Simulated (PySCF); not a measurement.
Run report: C₂H₅O (charge −1), frequency calculation

- system: C₂H₅O (ethanolate), charge −1, SMILES CC[O-]
- method: B3LYP/pcSseg-1 displacements along normal modes, gas phase (PySCF 2.14.0)

The input sets isotopic masses.

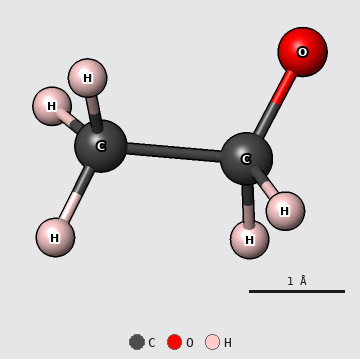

Fig. 1: The structure as given in the input (ball-and-stick view, seen at a tilt). Bond lengths as drawn: C–C 1.57 Å, C–H 1.10 to 1.16 Å and C–O 1.31 Å.

The input:
```
{"job": {"xc": "B3LYP", "basis": "pcSseg-1", "grid": 2, "temperatures": [250, 1000], "kind": "vib", "mass_numbers": [12, 12, 16, 2, 2, 1, 1, 1]}, "charge": -1, "multiplicity": 1}
C      0.772098    -0.019069     0.076564
C     -0.789040     0.038002    -0.075671
O     -1.429396     0.412988     1.004591
H      1.031773    -0.714613     0.890163
H      1.292715    -0.337989    -0.849299
H      1.143944     0.974920     0.371290
H     -0.936187     0.693627    -1.020015
H     -1.049679    -1.010218    -0.495884
```

The first line tells a small driver script what to run in PySCF; the rest is the geometry in Å.

Launched with:
```bash
OMP_NUM_THREADS=1 python <driver script> task.json out
```

Log:
```
mode    cm-1    km/mol   phi_rrr   E(+)/cm-1  E(-)/cm-1
  1    249.14     2.53      -3.4      48.80      48.45
  2    392.95     6.10     -32.5      69.77      72.58
  3    672.38     7.20      93.9     124.83     118.24
  4    682.56    10.70    -108.4     119.27     127.13
  5    942.87    32.74    -118.0     165.42     174.10
  6   1044.86    15.70     100.1     191.83     184.60
  7   1107.36    17.77       1.2     199.48     199.27
  8   1226.40     6.62     -34.7     219.59     222.30
  9   1251.29    27.68      47.2     226.87     223.83
 10   1258.71   135.56     305.0     237.87     215.97
 11   1312.04     3.87      16.6     237.35     235.95
 12   1391.51   141.10      30.8     251.57     249.55
 13   1486.21   127.13     100.8     271.15     263.59
 14   2110.29    69.39    -954.3     347.57     416.21
 15   2213.82    66.06    -666.4     376.38     424.22
 16   2262.70   894.65     -86.9     407.74     413.93
 17   2405.74   704.13    1318.8     483.59     388.94
 18   3000.96    99.18    1978.6     616.98     475.11
```

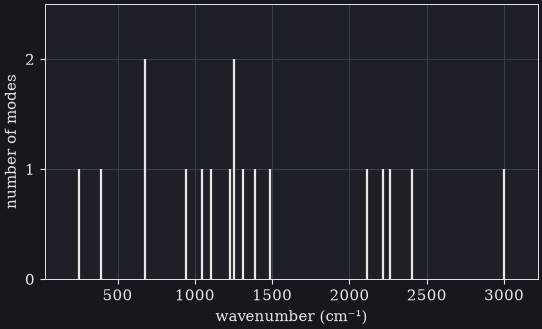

Fig. 2: Harmonic vibrational wavenumbers from the force constants; neighbouring modes closer than 13 cm⁻¹ are counted in one stick. 18 modes from 249 to 3001 cm⁻¹, none imaginary.

Key numbers:

- outcome: converged
- wavenumbers, lowest and highest: 249 and 3001 cm⁻¹
- hardware: 1 CPU thread, shared host
- wall time: 2 min
- peak memory: 0.44 GiB

Hardware: one thread of Arm Neoverse V1. The machine was shared with other jobs.
